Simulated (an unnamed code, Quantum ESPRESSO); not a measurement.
# SiC (Moissanite): Raman and infrared activity, part 2 of 4

Wanted: vibrational spectra of SiC (Moissanite) from linear and non-linear response.

Quantum ESPRESSO 8.0 development, patched; DFT LDA, scalar-relativistic, plane waves, PseudoDojo norm-conserving pseudopotentials.

So far. Step 2 (A first look): A gap of 2.2 eV opens on this mesh, so the crystal is taken as an insulator; the start stands at -4.5 GPa. Step 4 (Self-consistent run for the response): The cell stands at -0.023 GPa, close enough for phonons. The relaxed cell has a = 3.054, c = 5.012 Å (conventional setting).

### Step 5. Linear response at Γ

At q = 0 one unit cell holds all displacements; symmetry groups them into irreducible representations that are solved one by one. The response to a field gives ε∞ and the Born charges, which polar modes need. Third-order response adds the Raman tensors.

The input, ph.in:

```
phonons
&INPUTPH
  prefix = 'x'
  outdir = './tmp'
  fildyn = 'g.dyn'
  tr2_ph = 1.0d-18
  epsil  = .true.
  lraman = .true.
  elop   = .true.
/
0.000000000000 0.000000000000 0.000000000000
```

Command:

```console
OMP_NUM_THREADS=1 mpirun -n 8 ph.x -nk 8 -in ph.in > ph.out
```

The program printed:

```text
[banners, grids, parts of the stress and lines that vanish by symmetry left out]
[banner, memory and clock lines left out]
Program PHONON v.8.0dev

[...]
(   1q-points):
[...]
Exchange-correlation= PW
                           (   1   4   0   0   0   0   0)
[...]
kinetic-energy cut-off    =      82.0000  Ry
     charge density cut-off    =     328.0000  Ry
     convergence threshold     =      1.0E-18
[...]
Exchange-correlation= PW
                           (   1   4   0   0   0   0   0)
[...]
q = (   0.0000000   0.0000000   0.0000000 )
     13 Sym.Ops. (with q -> -q+G )
     G cutoff =  276.6882  (  27367 G-vectors)     FFT grid: ( 36, 36, 60)
     number of k points=    76
[...]
Mode symmetry, C_6v (6mm)  point group:
[...]
Dielectric constant
[...]
End of electric fields calculation
          Dielectric constant in cartesian axis
          (       6.842837689       0.000000000       0.000000000 )
          (       0.000000000       6.842837689       0.000000000 )
          (       0.000000000       0.000000000       7.192670077 )
          Effective charges (d Force / dE) in cartesian axis without acoustic sum rule applied (asr)
           atom    1  Si    Mean Z*:        2.75086
      Ex  (        2.68471        0.00000       -0.00000 )
      Ey  (       -0.00000        2.68471       -0.00000 )
      Ez  (        0.00000        0.00000        2.88315 )
           atom    2  Si    Mean Z*:        2.75086
      Ex  (        2.68471       -0.00000        0.00000 )
      Ey  (        0.00000        2.68471        0.00000 )
      Ez  (        0.00000        0.00000        2.88315 )
           atom    3  C     Mean Z*:       -2.75149
      Ex  (       -2.68570        0.00000        0.00000 )
      Ey  (        0.00000       -2.68570        0.00000 )
      Ez  (        0.00000       -0.00000       -2.88307 )
           atom    4  C     Mean Z*:       -2.75149
      Ex  (       -2.68570        0.00000        0.00000 )
      Ey  (        0.00000       -2.68570        0.00000 )
      Ez  (        0.00000       -0.00000       -2.88307 )
          Effective charges Sum: Mean:       -0.00126
[...]
Effective charges (d Force / dE) in cartesian axis with asr applied:
           atom    1  Si    Mean Z*:        2.75118
[...]
atom    2  Si    Mean Z*:        2.75118
[...]
atom    3  C     Mean Z*:       -2.75118
[...]
atom    4  C     Mean Z*:       -2.75118
[...]
Dielectric constant from finite-differences
          (       6.842793797      -0.000000000       0.000000000 )
          (      -0.000000000       6.842793797      -0.000000000 )
          (       0.000000000      -0.000000000       7.192505467 )
[...]
(       0.000000000       0.000000000      -8.838415926 )
          (       0.000000000       0.000000000      -0.000000000 )
          (      -8.838415926      -0.000000000       0.000000000 )
          (       0.000000000       0.000000000      -0.000000000 )
          (       0.000000000       0.000000000      -8.838415926 )
          (      -0.000000000      -8.838415926      -0.000000000 )
          (      -8.838415926      -0.000000000       0.000000000 )
          (      -0.000000000      -8.838415926      -0.000000000 )
[...]
(       0.000000000       0.250630669      -0.214201087 )
          (      -0.000000000      -0.214201087      -0.000000000 )
          (      -0.307833676      -0.000000000       0.000000000 )
          (      -0.000000000      -0.307833676       0.000000000 )
          (       0.000000000       0.000000000       0.662655609 )
[...]
Representation #   1 mode #   1
[...]
End of self-consistent calculation
     Convergence has been achieved
     Representation #   2 mode #   2
[...]
End of self-consistent calculation
     Convergence has been achieved
     Representation #   3 mode #   3
[...]
End of self-consistent calculation
     Convergence has been achieved
     Representation #   4 mode #   4
[...]
End of self-consistent calculation
     Convergence has been achieved
     Representation #   5 modes #   5   6
[...]
End of self-consistent calculation
     Convergence has been achieved
     Representation #   6 modes #   7   8
[...]
End of self-consistent calculation
     Convergence has been achieved
     Representation #   7 modes #   9  10
[...]
End of self-consistent calculation
     Convergence has been achieved
     Representation #   8 modes #  11  12
[...]
End of self-consistent calculation
     Convergence has been achieved
[...]
Dielectric constant in cartesian axis
          (       6.842837689       0.000000000       0.000000000 )
          (       0.000000000       6.842837689       0.000000000 )
          (       0.000000000       0.000000000       7.192670077 )
          Effective charges (d Force / dE) in cartesian axis without acoustic sum rule applied (asr)
           atom    1  Si    Mean Z*:        2.75086
      Ex  (        2.68471        0.00000       -0.00000 )
      Ey  (       -0.00000        2.68471       -0.00000 )
      Ez  (        0.00000        0.00000        2.88315 )
           atom    2  Si    Mean Z*:        2.75086
      Ex  (        2.68471       -0.00000        0.00000 )
      Ey  (        0.00000        2.68471        0.00000 )
      Ez  (        0.00000        0.00000        2.88315 )
           atom    3  C     Mean Z*:       -2.75149
      Ex  (       -2.68570        0.00000        0.00000 )
      Ey  (        0.00000       -2.68570        0.00000 )
      Ez  (        0.00000       -0.00000       -2.88307 )
           atom    4  C     Mean Z*:       -2.75149
      Ex  (       -2.68570        0.00000        0.00000 )
      Ey  (        0.00000       -2.68570        0.00000 )
      Ez  (        0.00000       -0.00000       -2.88307 )
          Effective charges Sum: Mean:       -0.00126
[...]
Effective charges (d Force / dE) in cartesian axis with asr applied:
           atom    1  Si    Mean Z*:        2.75118
[...]
atom    2  Si    Mean Z*:        2.75118
[...]
atom    3  C     Mean Z*:       -2.75118
[...]
atom    4  C     Mean Z*:       -2.75118
[...]
q = (    0.000000000   0.000000000   0.000000000 )
[...]
freq (    1) =      -0.013907 [THz] =      -0.463899 [cm-1]
     freq (    2) =      -0.013714 [THz] =      -0.457466 [cm-1]
     freq (    3) =      -0.013714 [THz] =      -0.457466 [cm-1]
     freq (    4) =       7.765089 [THz] =     259.015497 [cm-1]
     freq (    5) =       7.765089 [THz] =     259.015497 [cm-1]
     freq (    6) =      17.961781 [THz] =     599.140529 [cm-1]
     freq (    7) =      23.042320 [THz] =     768.609056 [cm-1]
     freq (    8) =      23.042320 [THz] =     768.609056 [cm-1]
     freq (    9) =      23.137045 [THz] =     771.768755 [cm-1]
     freq (   10) =      24.035638 [THz] =     801.742583 [cm-1]
     freq (   11) =      24.035638 [THz] =     801.742583 [cm-1]
     freq (   12) =      25.285017 [THz] =     843.417375 [cm-1]
[...]
Mode symmetry, C_6v (6mm)  point group:
     freq (   1-   1) =         -0.5  [cm-1]   --> A_1             I+R
     freq (   2-   3) =         -0.5  [cm-1]   --> E_1             I+R
     freq (   4-   5) =        259.0  [cm-1]   --> E_2             R
     freq (   6-   6) =        599.1  [cm-1]   --> B_1
     freq (   7-   8) =        768.6  [cm-1]   --> E_2             R
     freq (   9-   9) =        771.8  [cm-1]   --> A_1             I+R
     freq (  10-  11) =        801.7  [cm-1]   --> E_1             I+R
     freq (  12-  12) =        843.4  [cm-1]   --> B_1
```

Numbers from this step:

```
miss of the charge sum rule                                       : 0.001980 e
largest acoustic frequency at the zone centre before the sum rule : -0.46 cm⁻¹
highest optical zone-centre mode (no LO-TO term)                  : 843.4 cm⁻¹
lowest optical zone-centre mode                                   : 259.0 cm⁻¹
mean high-frequency dielectric constant                           : 6.959
largest Born charge in size (third of the trace)                  : 2.752 e
```

Born charge (rows field, columns displacement), before the sum rule (e), principal values of the symmetric part by kind of site:

```
atom  atoms with these values    low  middle   high   mean
 Si1                        2   2.68    2.68   2.88   2.75
  C3                        2  -2.88   -2.69  -2.69  -2.75
```

In full for C3:

```
-2.69  0.00  0.00
 0.00 -2.69  0.00
 0.00  0.00 -2.88
```

High-frequency dielectric tensor:

```
6.84 0.00 0.00
0.00 6.84 0.00
0.00 0.00 7.19
```

The acoustic modes at Γ come out as far as 0.5 cm⁻¹ from zero, where they should vanish, a small numerical error; the Born charges miss their sum rule by 0.0020 e, which is good.

### Step 6. Zone-centre analysis

A rigid shift of the crystal must cost nothing, but grids and finite bases break this; the acoustic sum rule is imposed before the matrix is diagonalised again. With Born charges the intensities follow, and the static dielectric tensor.

The input, dynmat.in:

```
&INPUT
  fildyn = 'g.dyn'
  asr    = 'crystal'
  fileig = 'dynmat.eig'
  lperm  = .true.
/
```

Command:

```console
dynmat.x -in dynmat.in > dynmat.out
```

The program printed:

```text
[banner, memory and clock lines left out]
Program DYNMAT v.8.0dev

     Reading Dynamical Matrix from file g.dyn
     ...Force constants read
     ...epsilon and Z* read
     ...Raman cross sections read
     Acoustic Sum Rule: || Z*(ASR) - Z*(orig)|| =    1.400811E-03
     Acoustic Sum Rule: ||dyn(ASR) - dyn(orig)||=    6.099180E-07
     A direction for q was not specified:TO-LO splitting will be absent

     Polarizability (A^3 units)
     multiply by 0.334842 for Clausius-Mossotti correction (not under assume_isolated = 'mt')
        18.820312    0.000000    0.000000
         0.000000   18.820312    0.000000
         0.000000    0.000000   19.947153

     IR activities are in (D/A)^2/amu units
     Raman activities are in A^4/amu units
     multiply Raman by 0.012571 for Clausius-Mossotti correction (not under assume_isolated = 'mt')

# mode   [cm-1]    [THz]      IR          Raman   depol.fact
    1     -0.00   -0.0000    0.0000         0.0000    0.1500
    2     -0.00   -0.0000    0.0000         0.0000    0.2377
    3      0.00    0.0000    0.0000         0.0000    0.7494
    4    259.02    7.7651    0.0000         0.0770    0.7500
    5    259.02    7.7651    0.0000         0.0770    0.7500
    6    599.14   17.9618    0.0000         0.0000    0.7499
    7    768.61   23.0423    0.0000         9.9675    0.7500
    8    768.61   23.0423    0.0000         9.9675    0.7500
    9    771.77   23.1370   45.5899        58.1754    0.7478
   10    801.74   24.0356   39.5459         8.4880    0.7500
   11    801.74   24.0356   39.5459         8.4880    0.7500
   12    843.42   25.2850    0.0000         0.0000    0.7482

Electronic dielectric permittivity tensor (relative, adimensional)
         6.842838    0.000000    0.000000
         0.000000    6.842838    0.000000
         0.000000    0.000000    7.192670

 ... with zone-center polar mode contributions
        10.084535    0.000000    0.000000
         0.000000   10.084535   -0.000000
         0.000000   -0.000000   11.225729

)
[end of the log left out, with the tail of the file of modes that dynmat.x writes under the same name]
```

This step gave:

```
mean static dielectric constant : 10.46
```

Unit eigenvectors of the mass-weighted matrix after the sum rule; no LO-TO term. Modes at Γ, with each element's share of the kinetic energy:

```
mode  frequency (cm⁻¹)  symmetry  Si %  C %
   1               0.0  acoustic    70   30
   2               0.0  acoustic    70   30
   3               0.0  acoustic    70   30
   4             259.0        E2    74   26
   5             259.0        E2    74   26
   6             599.1        B1   100    0
   7             768.6        E2    26   74
   8             768.6        E2    26   74
   9             771.8        A1    30   70
  10             801.7        E1    30   70
  11             801.7        E1    30   70
  12             843.4        B1     0  100
```

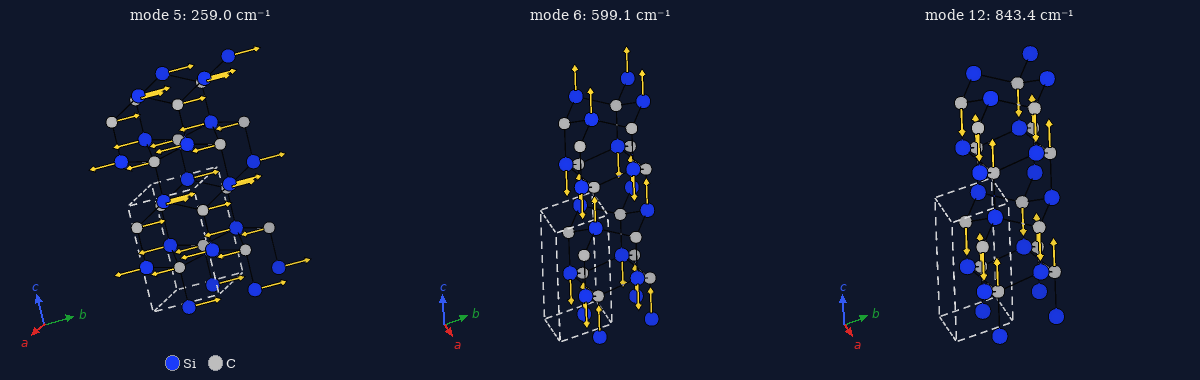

Displacement patterns of modes 5, 6 and 12 at Γ; arrows are exaggerated. 2×2×2 cells are drawn. Some periodic images of atoms are drawn too.

Degenerate modes summed, no LO-TO term. Infrared lines, with heights relative to the strongest:

```
position (cm⁻¹)  lines merged  label  IR intensity, relative
            259             2     E2                     0.0
            599             1     B1                     0.0
            769             2     E2                     0.0
            772             1     A1                      58
            802             2     E1                     100
            843             1     B1                     0.0
```

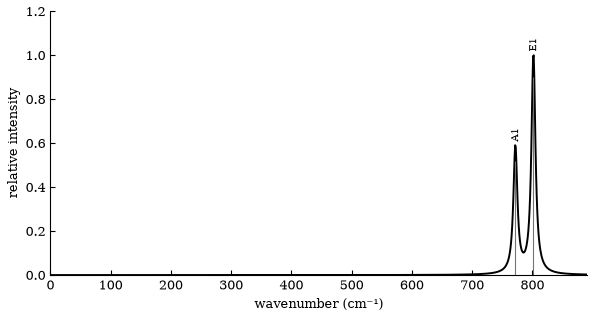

The infrared spectrum, broadened with Lorentzians of width 8 cm⁻¹; bars mark the lines.

Degenerate modes summed. Raman lines, with heights relative to the strongest:

```
position (cm⁻¹)  lines merged  label  Raman activity, relative
            259             2     E2                       0.3
            599             1     B1                       0.0
            769             2     E2                        34
            772             1     A1                       100
            802             2     E1                        29
            843             1     B1                       0.0
```

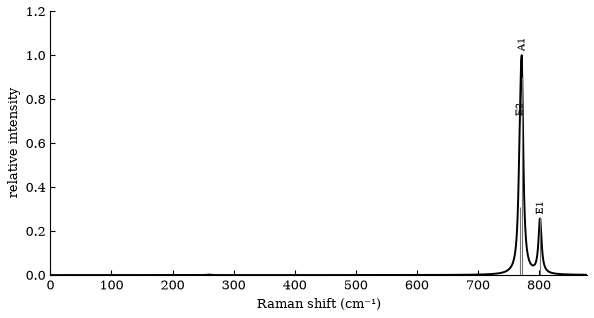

The Raman spectrum, broadened with Lorentzians of width 6 cm⁻¹; bars mark the lines.

Static dielectric tensor (ions relaxed, fixed cell):

```
10.08  0.00  0.00
 0.00 10.08  0.00
 0.00  0.00 11.23
```

The rule moves no optical mode by more than 0.1 cm⁻¹.

### Step 7. Sum rules set otherwise (asr simple)

The rule can be imposed in more than one way; the choices should agree where the raw error is small.

The input, dynmat.in:

```
&INPUT
  fildyn = 'g.dyn'
  asr    = 'simple'
  fileig = 'dynmat.eig'
  lperm  = .true.
/
```

Command:

```console
dynmat.x -in dynmat.in > dynmat.out
```

The program printed:

```text
[banner, memory and clock lines left out]
Program DYNMAT v.8.0dev

     Reading Dynamical Matrix from file g.dyn
     ...Force constants read
     ...epsilon and Z* read
     ...Raman cross sections read
     A direction for q was not specified:TO-LO splitting will be absent

     Polarizability (A^3 units)
     multiply by 0.334842 for Clausius-Mossotti correction (not under assume_isolated = 'mt')
        18.820312    0.000000    0.000000
         0.000000   18.820312    0.000000
         0.000000    0.000000   19.947153

     IR activities are in (D/A)^2/amu units
     Raman activities are in A^4/amu units
     multiply Raman by 0.012571 for Clausius-Mossotti correction (not under assume_isolated = 'mt')

# mode   [cm-1]    [THz]      IR          Raman   depol.fact
    1     -0.00   -0.0000    0.0000         0.0000    0.4922
    2      0.00    0.0000    0.0000         0.0000    0.1449
    3      0.00    0.0000    0.0000         0.0000    0.7495
    4    259.02    7.7651    0.0000         0.0770    0.7500
    5    259.02    7.7651    0.0000         0.0770    0.7500
    6    599.14   17.9618    0.0000         0.0000    0.7491
    7    768.61   23.0423    0.0000         9.9675    0.7500
    8    768.61   23.0423    0.0000         9.9675    0.7500
    9    771.77   23.1371   45.5899        58.1754    0.7478
   10    801.74   24.0356   39.5459         8.4880    0.7500
   11    801.74   24.0356   39.5459         8.4880    0.7500
   12    843.42   25.2850    0.0000         0.0000    0.7500

Electronic dielectric permittivity tensor (relative, adimensional)
         6.842838    0.000000    0.000000
         0.000000    6.842838    0.000000
         0.000000    0.000000    7.192670

 ... with zone-center polar mode contributions
        10.084533    0.000000    0.000000
         0.000000   10.084533    0.000000
         0.000000    0.000000   11.225728

[end of the log left out, with the tail of the file of modes that dynmat.x writes under the same name]
```

Zone-centre frequencies as printed; negative means imaginary. Modes:

```
mode  frequency (cm⁻¹)
   1                 0
   2                 0
   3                 0
   4               259
   5               259
   6             599.1
   7             768.6
   8             768.6
   9             771.8
  10             801.7
  11             801.7
  12             843.4
```

Against the first rule no mode moves by more than 0.1 cm⁻¹.

### Step 8. Sum rules set otherwise: a sum rule for molecules or wires on a crystal

This rule also removes rotations, which suits molecules and not a crystal; it is tried to see the harm.

The input, dynmat.in:

```
&INPUT
  fildyn = 'g.dyn'
  asr    = 'zero-dim'
  fileig = 'dynmat.eig'
  lperm  = .true.
/
```

Command:

```console
dynmat.x -in dynmat.in > dynmat.out
```

The program printed:

```text
[banner, memory and clock lines left out]
Program DYNMAT v.8.0dev

     Reading Dynamical Matrix from file g.dyn
     ...Force constants read
     ...epsilon and Z* read
     ...Raman cross sections read
     Warning: this looks like a crystal, not a molecule in a box: use asr = 'crystal'
     Acoustic Sum Rule: || Z*(ASR) - Z*(orig)|| =    1.400811E-03
     Acoustic Sum Rule: ||dyn(ASR) - dyn(orig)||=    1.342482E+00
     Message from routine dynmat:
     WARNING: the charges keep any dipole. Ignore the strengths of the modes set to zero; with q typed a rigid rotation may get a frequency
     A direction for q was not specified:TO-LO splitting will be absent

     Polarizability (A^3 units)
     multiply by 0.334842 for Clausius-Mossotti correction (not under assume_isolated = 'mt')
        18.820312    0.000000    0.000000
         0.000000   18.820312    0.000000
         0.000000    0.000000   19.947153

     IR activities are in (D/A)^2/amu units
     Raman activities are in A^4/amu units
     multiply Raman by 0.012571 for Clausius-Mossotti correction (not under assume_isolated = 'mt')

# mode   [cm-1]    [THz]      IR          Raman   depol.fact
    1     -0.00   -0.0000    6.3300         5.7972    0.7500
    2     -0.00   -0.0000   23.7080         5.6796    0.7500
    3     -0.00   -0.0000    0.8452         1.0237    0.7500
    4     -0.00   -0.0000    2.6542         4.1692    0.7500
    5      0.00    0.0000    0.7921         1.1260    0.7500
    6      0.00    0.0000   14.7381         3.8658    0.7500
    7    270.91    8.1217    0.9813         1.0535    0.7500
    8    284.55    8.5307    0.0000         2.6633    0.7500
    9    624.68   18.7274    2.1985         1.7338    0.7500
   10    771.77   23.1370   45.5899        58.1754    0.7478
   11    789.10   23.6565   23.3302         8.9150    0.7500
   12    838.16   25.1274    3.5143         1.0380    0.7500

Electronic dielectric permittivity tensor (relative, adimensional)
         6.842838    0.000000    0.000000
         0.000000    6.842838    0.000000
         0.000000    0.000000    7.192670

 ... with zone-center polar mode contributions
         9.272211   -1.402599   -0.000000
        -1.402599    7.652629    0.000000
        -0.000000    0.000000   11.225729

[end of the log left out, with the tail of the file of modes that dynmat.x writes under the same name]
```

The run ended normally, but on settings that are not sound.

The fault: a sum rule for molecules or wires on a crystal; 3 optical modes are projected out to zero frequency, as if they were rotations, and the static dielectric tensor is spoilt.

For a crystal the rule has to be 'simple' or 'crystal'.

Zone-centre frequencies as printed; negative means imaginary. Modes:

```
mode  frequency (cm⁻¹)
   1                 0
   2                 0
   3                 0
   4                 0
   5                 0
   6                 0
   7             270.9
   8             284.6
   9             624.7
  10             771.8
  11             789.1
  12             838.2
```

(Continued in part 3 of 4.)

[Host names and launcher messages were left out of these logs when they were recorded.]

[Logs are printed without paths, hosts, clocks, repeated set-up lines and the standing remarks that a program may print on its own settings, such as how far it seeks lower states.]

[Hosts, paths, dates, database ids (printed as entryN), source tags and the programs' standing remarks are cut or masked in the printed files.]
